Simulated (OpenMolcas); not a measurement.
**Run report: AlHBrF, energy and gradient calculation (part 2 of 2)**

The same run, continued: AlHBrF, SMILES [F][AlH][Br]; OPBE/cc-pVTZ-DK, RKS, BSS, C-PCM solvent acetonitrile (OpenMolcas 26.06). The geometry comes from this level: PBE0-D4/def2-TZVP.

Geometry of the input (Å):
```
F  0.7791  -0.8051  1.2801
Al 0.1323  0.0762  0.0564
Br -1.5666  -0.8227  -1.0880
H  0.7105  1.4913  -0.2688
```

## Output, continued
```
      Basis set list:
        1 F1     1s                 26 F1     *f1-               51 AL2    *d1-               76 BR3    2py               101 BR3    *f3-
        2 F1     2s                 27 F1     *f0                52 AL2    *d0                77 BR3    3py               102 BR3    *f2-
        3 F1     *s                 28 F1     *f1+               53 AL2    *d0                78 BR3    4py               103 BR3    *f1-
        4 F1     *s                 29 F1     *f2+               54 AL2    *d1+               79 BR3    *py               104 BR3    *f0
        5 F1     2px                30 F1     *f3+               55 AL2    *d1+               80 BR3    *py               105 BR3    *f1+
        6 F1     *px                31 AL2    1s                 56 AL2    *d2+               81 BR3    2pz               106 BR3    *f2+
        7 F1     *px                32 AL2    2s                 57 AL2    *d2+               82 BR3    3pz               107 BR3    *f3+
        8 F1     2py                33 AL2    3s                 58 AL2    *f3-               83 BR3    4pz               108 H4     1s
        9 F1     *py                34 AL2    *s                 59 AL2    *f2-               84 BR3    *pz               109 H4     *s
       10 F1     *py                35 AL2    *s                 60 AL2    *f1-               85 BR3    *pz               110 H4     *s
       11 F1     2pz                36 AL2    2px                61 AL2    *f0                86 BR3    3d2-              111 H4     *px
       12 F1     *pz                37 AL2    3px                62 AL2    *f1+               87 BR3    *d2-              112 H4     *px
       13 F1     *pz                38 AL2    *px                63 AL2    *f2+               88 BR3    *d2-              113 H4     *py
       14 F1     *d2-               39 AL2    *px                64 AL2    *f3+               89 BR3    3d1-              114 H4     *py
       15 F1     *d2-               40 AL2    2py                65 BR3    1s                 90 BR3    *d1-              115 H4     *pz
       16 F1     *d1-               41 AL2    3py                66 BR3    2s                 91 BR3    *d1-              116 H4     *pz
       17 F1     *d1-               42 AL2    *py                67 BR3    3s                 92 BR3    3d0               117 H4     *d2-
       18 F1     *d0                43 AL2    *py                68 BR3    4s                 93 BR3    *d0               118 H4     *d1-
       19 F1     *d0                44 AL2    2pz                69 BR3    *s                 94 BR3    *d0               119 H4     *d0
       20 F1     *d1+               45 AL2    3pz                70 BR3    *s                 95 BR3    3d1+              120 H4     *d1+
       21 F1     *d1+               46 AL2    *pz                71 BR3    2px                96 BR3    *d1+              121 H4     *d2+
       22 F1     *d2+               47 AL2    *pz                72 BR3    3px                97 BR3    *d1+
       23 F1     *d2+               48 AL2    *d2-               73 BR3    4px                98 BR3    3d2+
       24 F1     *f3-               49 AL2    *d2-               74 BR3    *px                99 BR3    *d2+
       25 F1     *f2-               50 AL2    *d1-               75 BR3    *px               100 BR3    *d2+

  Index Energy  Occupation Coefficients ...

    1 -488.7483    2.0000         65 BR3    1s     ( 1.000),

    2  -63.6783    2.0000         66 BR3    2s     ( 1.004),

    3  -56.1806    2.0000         71 BR3    2px    ( 0.684),    81 BR3    2pz    ( 0.682),

    4  -56.1802    2.0000         71 BR3    2px    (-0.712),    76 BR3    2py    ( 0.444),    81 BR3    2pz    ( 0.545),

    5  -56.1799    2.0000         76 BR3    2py    ( 0.858),    81 BR3    2pz    (-0.488),

    6  -55.3960    2.0000         31 AL2    1s     ( 1.001),

    7  -24.1893    2.0000          1 F1     1s     ( 0.996),

    8   -8.7079    2.0000         67 BR3    3s     ( 0.987),

    9   -6.3352    2.0000         72 BR3    3px    ( 0.711),    82 BR3    3pz    ( 0.634),

   10   -6.3334    2.0000         72 BR3    3px    (-0.690),    77 BR3    3py    ( 0.439),    82 BR3    3pz    ( 0.571),

   11   -6.3326    2.0000         77 BR3    3py    ( 0.846),    82 BR3    3pz    (-0.517),

   12   -3.9150    2.0000         32 AL2    2s     ( 0.974),

   13   -2.4866    2.0000         36 AL2    2px    (-0.606),    40 AL2    2py    ( 0.491),    44 AL2    2pz    ( 0.633),

   14   -2.4844    2.0000         36 AL2    2px    ( 0.789),    44 AL2    2pz    ( 0.595),

   15   -2.4823    2.0000         40 AL2    2py    ( 0.853),    44 AL2    2pz    (-0.509),

   16   -2.4122    2.0000         95 BR3    3d1+   ( 0.824),

   17   -2.4115    2.0000         89 BR3    3d1-   ( 0.476),    92 BR3    3d0    ( 0.606),    98 BR3    3d2+   (-0.619),

   18   -2.4110    2.0000         86 BR3    3d2-   (-0.645),    89 BR3    3d1-   (-0.360),    92 BR3    3d0    ( 0.576),

   19   -2.4096    2.0000         86 BR3    3d2-   ( 0.548),    92 BR3    3d0    ( 0.537),    95 BR3    3d1+   (-0.409),    98 BR3    3d2+   ( 0.412),

   20   -2.4095    2.0000         89 BR3    3d1-   ( 0.730),    98 BR3    3d2+   ( 0.550),

   21   -1.0195    2.0000          2 F1     2s     ( 0.940),

   22   -0.6874    2.0000         68 BR3    4s     ( 0.918),

   23   -0.3651    2.0000          5 F1     2px    (-0.358),     8 F1     2py    ( 0.403),    11 F1     2pz    (-0.617),    33 AL2    3s     ( 0.444),

   24   -0.3162    2.0000          5 F1     2px    (-0.454),     8 F1     2py    (-0.724),

   25   -0.3139    2.0000          5 F1     2px    (-0.613),     8 F1     2py    ( 0.353),    11 F1     2pz    ( 0.588),

   26   -0.2953    2.0000          5 F1     2px    ( 0.357),    11 F1     2pz    ( 0.302),    33 AL2    3s     ( 0.293),    73 BR3    4px    ( 0.517),
                                  78 BR3    4py    ( 0.348),    83 BR3    4pz    ( 0.308),

   27   -0.2444    2.0000         73 BR3    4px    (-0.597),    78 BR3    4py    ( 0.379),    83 BR3    4pz    ( 0.584),

   28   -0.2415    2.0000         78 BR3    4py    (-0.719),    83 BR3    4pz    ( 0.561),

   29   -0.1074    2.0000         33 AL2    3s     (-0.607),    35 AL2    *s     (-0.489),    41 AL2    3py    (-0.472),

   30   -0.0142    0.0000         37 AL2    3px    ( 0.563),    41 AL2    3py    (-0.364),    45 AL2    3pz    (-0.526),

   31    0.0410    0.0000         39 AL2    *px    ( 0.395),    43 AL2    *py    (-0.464),    47 AL2    *pz    ( 0.693),

   32    0.0453    0.0000         35 AL2    *s     (-0.998),    39 AL2    *px    ( 0.846),    43 AL2    *py    ( 0.691),    70 BR3    *s     ( 1.338),

   33    0.1275    0.0000         35 AL2    *s     (-3.450),

   34    0.1562    0.0000         39 AL2    *px    (-1.238),    43 AL2    *py    (-2.260),   110 H4     *s     ( 2.405),

   35    0.1717    0.0000         37 AL2    3px    ( 0.759),    39 AL2    *px    (-0.712),    45 AL2    3pz    (-0.691),    47 AL2    *pz    ( 0.751),
                                  56 AL2    *d2+   (-0.528),    85 BR3    *pz    ( 0.417),

   36    0.1797    0.0000         33 AL2    3s     (-0.927),    41 AL2    3py    ( 0.742),    43 AL2    *py    (-0.760),    48 AL2    *d2-   (-0.822),
                                  70 BR3    *s     ( 0.902),    75 BR3    *px    ( 1.095),    85 BR3    *pz    ( 0.898),

   37    0.1882    0.0000         37 AL2    3px    ( 0.733),    39 AL2    *px    (-0.801),    43 AL2    *py    ( 0.510),    45 AL2    3pz    (-0.453),
                                  47 AL2    *pz    ( 0.694),    48 AL2    *d2-   ( 0.407),    52 AL2    *d0    ( 0.520),    54 AL2    *d1+   (-0.470),

   38    0.1932    0.0000          4 F1     *s     ( 0.678),    35 AL2    *s     (-1.196),    37 AL2    3px    ( 0.811),    39 AL2    *px    (-1.240),
                                  43 AL2    *py    (-0.664),    45 AL2    3pz    ( 0.717),    47 AL2    *pz    (-0.925),    50 AL2    *d1-   ( 0.792),
                                 110 H4     *s     ( 0.869),

   39    0.2099    0.0000         45 AL2    3pz    ( 0.622),    50 AL2    *d1-   (-0.520),    56 AL2    *d2+   (-0.753),    70 BR3    *s     ( 0.855),
                                  73 BR3    4px    (-0.544),    75 BR3    *px    ( 0.956),    80 BR3    *py    ( 1.003),

   40    0.2321    0.0000         37 AL2    3px    (-1.128),    39 AL2    *px    ( 1.147),    41 AL2    3py    ( 0.722),    43 AL2    *py    (-0.797),
                                  45 AL2    3pz    ( 1.144),    47 AL2    *pz    (-1.193),    52 AL2    *d0    ( 0.648),

   41    0.2769    0.0000         33 AL2    3s     (-0.994),    78 BR3    4py    ( 1.169),    80 BR3    *py    (-1.174),   110 H4     *s     ( 1.802),

   42    0.2863    0.0000         39 AL2    *px    (-0.799),    47 AL2    *pz    ( 0.825),    73 BR3    4px    (-1.248),    75 BR3    *px    ( 1.448),
                                  78 BR3    4py    ( 0.880),    80 BR3    *py    (-1.007),    83 BR3    4pz    ( 1.188),    85 BR3    *pz    (-1.378),

   43    0.3204    0.0000         43 AL2    *py    (-1.301),    47 AL2    *pz    ( 1.105),    80 BR3    *py    ( 1.081),    83 BR3    4pz    ( 1.164),
                                  85 BR3    *pz    (-1.274),   110 H4     *s     ( 2.083),

   44    0.3707    0.0000         41 AL2    3py    (-0.705),    54 AL2    *d1+   ( 0.813),    68 BR3    4s     (-0.598),    73 BR3    4px    (-0.985),
                                  75 BR3    *px    ( 0.786),    78 BR3    4py    (-0.694),    80 BR3    *py    ( 0.519),    83 BR3    4pz    (-0.551),
                                 110 H4     *s     ( 0.693),

   45    0.3858    0.0000         48 AL2    *d2-   (-0.301),    52 AL2    *d0    (-0.318),    88 BR3    *d2-   ( 0.504),    94 BR3    *d0    ( 0.583),
                                  97 BR3    *d1+   (-0.294),

   46    0.4075    0.0000         35 AL2    *s     (-1.850),    41 AL2    3py    (-2.480),    45 AL2    3pz    ( 2.111),   110 H4     *s     ( 3.092),

   47    0.4434    0.0000         35 AL2    *s     (-1.466),    68 BR3    4s     (-1.196),    70 BR3    *s     ( 1.241),   110 H4     *s     ( 2.391),

   48    0.4504    0.0000         35 AL2    *s     (-2.497),    68 BR3    4s     (-1.929),    70 BR3    *s     ( 3.856),

--

++    Molecular charges:
      ------------------

      Mulliken charges per centre and basis function type
      ---------------------------------------------------

                F1      AL2     BR3     H4
      1s       1.9927  2.0021  1.9999 -0.0107
      2s       1.8996  1.9482  2.0075  0.0000
      2px      1.8261  2.0159  2.0003  0.0000
      2pz      1.8137  2.0149  2.0003  0.0000
      2py      1.8389  2.0125  2.0002  0.0000
      3s       0.0000  1.5058  1.9735  0.0000
      3px      0.0000  0.4012  1.9946  0.0000
      3pz      0.0000  0.3457  1.9946  0.0000
      3py      0.0000  0.5841  1.9946  0.0000
      4s       0.0000  0.0000  1.8607  0.0000
      3d2+     0.0000  0.0000  1.9947  0.0000
      3d1+     0.0000  0.0000  1.9945  0.0000
      3d0      0.0000  0.0000  1.9947  0.0000
      3d1-     0.0000  0.0000  1.9948  0.0000
      3d2-     0.0000  0.0000  1.9947  0.0000
      4px      0.0000  0.0000  1.7090  0.0000
      4pz      0.0000  0.0000  1.7735  0.0000
      4py      0.0000  0.0000  1.8052  0.0000
      *s      -0.0030  0.4908  0.0781 -0.0741
      *px      0.0097 -0.1250  0.0269 -0.0009
      *pz     -0.0075 -0.0999  0.0460  0.0005
      *py     -0.0026 -0.1401  0.0574  0.0159
      *d2+     0.0006  0.0493  0.0078  0.0001
      *d1+     0.0012  0.0903  0.0103 -0.0000
      *d0      0.0012  0.0726  0.0084 -0.0000
      *d1-     0.0014  0.0635  0.0080  0.0001
      *d2-     0.0007  0.0458  0.0123  0.0001
      *f3+     0.0000  0.0084  0.0001  0.0000
      *f2+     0.0000  0.0127  0.0002  0.0000
      *f1+     0.0000  0.0109  0.0003  0.0000
      *f0      0.0000  0.0100  0.0001  0.0000
      *f1-     0.0000  0.0108  0.0001  0.0000
      *f2-     0.0000  0.0135  0.0003  0.0000
      *f3-     0.0000  0.0083  0.0002  0.0000
      Total    9.3729 13.3523 35.3438 -0.0691

      N-E     -0.3729 -0.3523 -0.3438  1.0691

      Total electronic charge=   58.000000

      Total            charge=   -0.000000
--

++    Molecular properties:
      ---------------------

      Charge (e):
                      =   -0.0000
      Dipole Moment (debye):
      Origin of the operator (angstrom)=   -0.8303   -0.6089   -0.4789
                   X=  3.3347E+00               Y=  7.9462E+00               Z= -4.0043E-01           Total=  8.6268E+00
      Quadrupole Moment (debye*angstrom):
      Origin of the operator (angstrom)=   -0.8303   -0.6089   -0.4789
                  XX= -3.8456E+01              XY=  1.0784E+01              XZ= -4.7040E+00              YY= -2.2590E+01
                  YZ=  2.3692E+00              ZZ= -4.4668E+01
      In traceless form (debye*angstrom)
                  XX= -4.8268E+00              XY=  1.6176E+01              XZ= -7.0560E+00              YY=  1.8972E+01
                  YZ=  3.5538E+00              ZZ= -1.4145E+01
--

--- Stop Module: scf /rc=_RC_ALL_IS_WELL_ ---
--- Module scf spent 8 seconds ---

--- Start Module: alaska ---

                                              &ALASKA

                       available to each process: 1.9 GB of memory, 1 thread

                     Threshold for contributions to the gradient: 1.000E-07

                    ********************************************
                    * Symmetry Adapted Cartesian Displacements *
                    ********************************************

           Irreducible representation : a
           Basis function(s) of irrep: x, y, xy, Rz, z, xz, Ry, yz, Rx, I

 Basis Label        Type   Center Phase
   1   F1           x         1     1
   2   F1           y         1     1
   3   F1           z         1     1
   4   AL2          x         2     1
   5   AL2          y         2     1
   6   AL2          z         2     1
   7   BR3          x         3     1
   8   BR3          y         3     1
   9   BR3          z         3     1
  10   H4           x         4     1
  11   H4           y         4     1
  12   H4           z         4     1

                     No automatic utilization of translational and rotational invariance of the energy is employed.

 DFT contribution computed for a moving grid.

 RI-ERI gradients!

 **************************************************
 *              Molecular gradients               *
 **************************************************

  Irreducible representation: a
 ------------------------------------------------------------------------------------------
                              X                       Y                       Z
 ------------------------------------------------------------------------------------------
  F1               -1.33544314387439E-02    3.64760742857300E-02   -4.00110523352950E-02
  AL2              -9.20502346042242E+00    1.41743210548377E+01    1.92143294497314E+00
  BR3               3.78537053689207E-02    2.50174130591105E-02    2.06777974269521E-02
  H4                9.18052418649219E+00   -1.42358145421825E+01   -1.90209969006483E+00
 ------------------------------------------------------------------------------------------

--- Stop Module: alaska /rc=_RC_ALL_IS_WELL_ ---
--- Module alaska spent 3 seconds ---

.##################.
.# Happy landing! #.
.##################.

    Timing: Wall=15.84 User=14.61 System=1.21
```

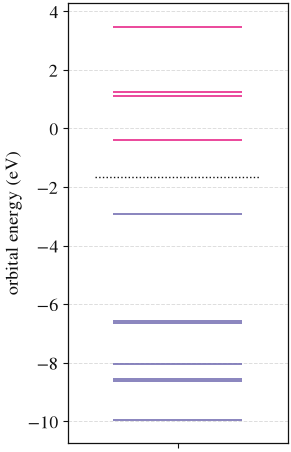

Fig. 1: Orbital energies near the frontier; the dotted line parts filled from empty levels, and levels within 0.02 eV of each other stand side by side. Highest filled −2.92 eV, lowest empty −0.39 eV, 2.53 eV apart.

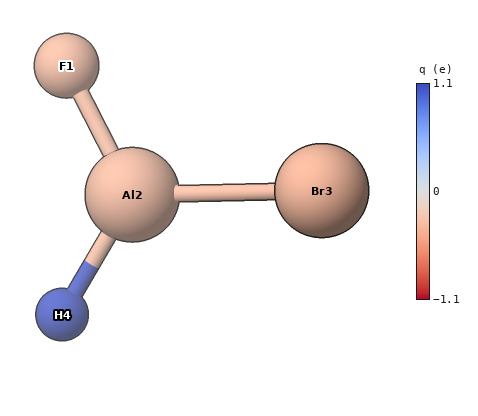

Fig. 2: Mulliken charges, as the colour of each atom (ball-and-stick view, seen at a tilt; atoms are numbered from 1 in the order of the input). By element: F −0.37, Al −0.35, Br −0.34 and H +1.07 e.

## Summary

| quantity | value |
| --- | --- |
| outcome | converged |
| total energy | −2952.305794 hartree |
| basis functions | 121 |
| largest force | 876.529 eV/Å |
| HOMO | −2.92 eV |
| LUMO | −0.39 eV |
| dipole moment | 8.63 debye |
| wall time | 16 s |
| peak memory | 0.32 GiB |

Settings noted for this run: grid set to SG1Grid (from default).

Hardware used: one thread of Arm Neoverse V1. The host was shared with other jobs.
